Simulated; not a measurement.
C$_{2}$H$_{5}$FO$_{2}$Si (SMILES C=C[Si](O)(O)F)

```tsv
atom	x (Å)	y (Å)	z (Å)
C	0.3887	-0.5016	1.8096
C	-0.4603	0.1621	1.0299
Si	-0.2034	0.3307	-0.7811
O	1.1894	-0.3463	-1.3008
O	-1.4564	-0.3614	-1.5465
F	-0.1331	1.8859	-1.1489
H	1.2733	-0.9839	1.4040
H	0.2358	-0.5982	2.8806
H	-1.3356	0.6208	1.4859
H	1.9721	0.2059	-1.3148
H	-1.4052	-0.4710	-2.4972
```

Geometry: PBE0-D4/def2-TZVP.

Theory: RKS PBE0-D4/def2-TZVPP.

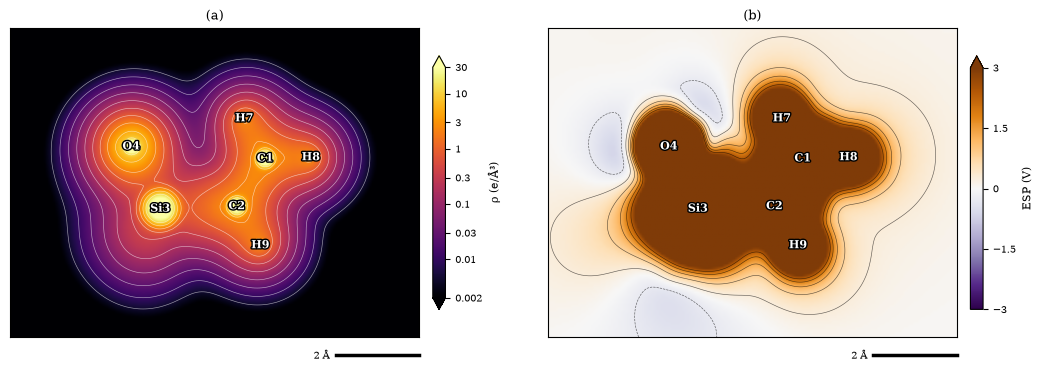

Figure 1. (a) total electron density; (b) molecular electrostatic potential on the plane of atoms C2, Si3 and O4.

**What do the fields say about this system?**

The section cuts through C, Si, O and H sites.
C–C (1.33 Å): the density is about 2.4 e/Å³ at the midpoint.
Si–O (1.63 Å): ρ is about 1.2 e/Å³ halfway.
C–Si (1.84 Å): ρ is about 1.1 e/Å³ halfway.
C–H (1.09 Å): ρ is about 2.1 e/Å³ halfway.
In this plane, outside the dense part of the molecule, the potential is most negative (−0.6 V) near O4.

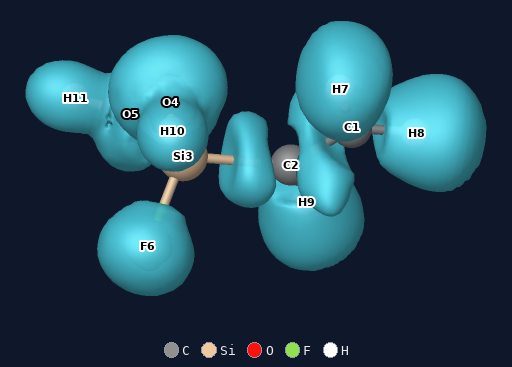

Figure 2. Isosurface of the ELF at 0.75 (cyan), seen from one side. Core shells and regions of very low density are left out.

**Describe the localisation domains.**

The surface consists of one region between bonded C–C atoms (shared pairs), one region between bonded C–Si atoms (shared pairs), three regions around hydrogen nuclei, one region wrapped around F (its lone pairs, merged into a ring or cap) and two joined regions spread over several atoms (H, O), in which their bonds and any lone pairs are merged.


C–C (1.33 Å): the ELF peaks at about 0.90 between the atoms (a short, multiple covalent bond). Si–F (1.60 Å): the ELF peaks at about 0.85 in the valence shell of F, 0.7 Å from its nucleus, and is about 0.50 at the midpoint.

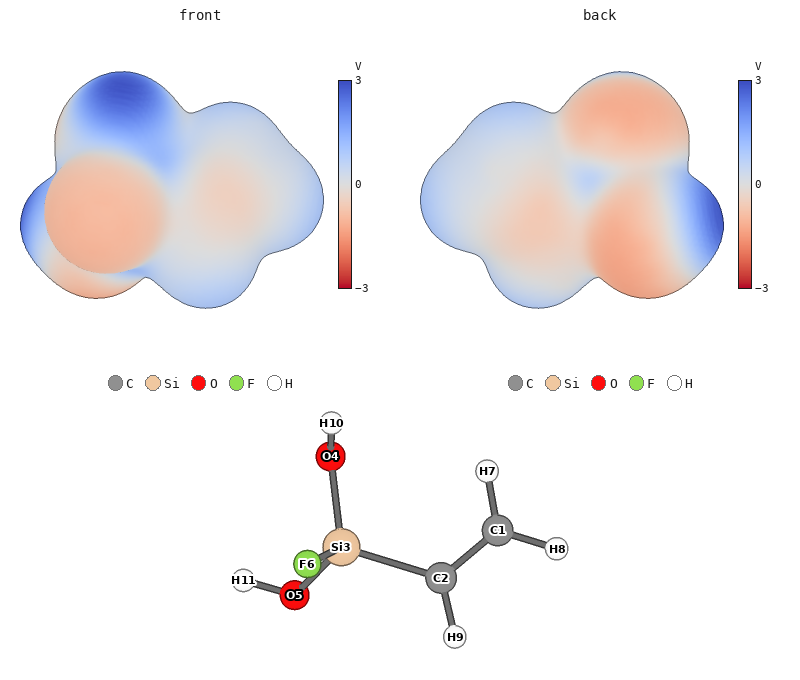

Figure 3. The molecular electrostatic potential painted on the density surface at 0.002 e/bohr³, seen from the front and from behind; red is negative and blue positive. The bare structure is drawn below in the same view.

**Where is the surface potential most negative and most positive?**

The most negative region (about −1.3 V) lies over O5, the most positive (about +2.8 V) over H10 and H11. O5 is a likely acceptor of a hydrogen bond.

A run of the PBE0-D4/def2-TZVPP single point behind this (11 atoms in its input) took 3.3 s (wall time) on 4 threads of Arm Neoverse V1. The command was `dft run in.yaml --threads 4 --pin off --events-out ev --progress --plain --max-ram 10444MiB`. The host was shared, so the time is rough. The program was a development build.
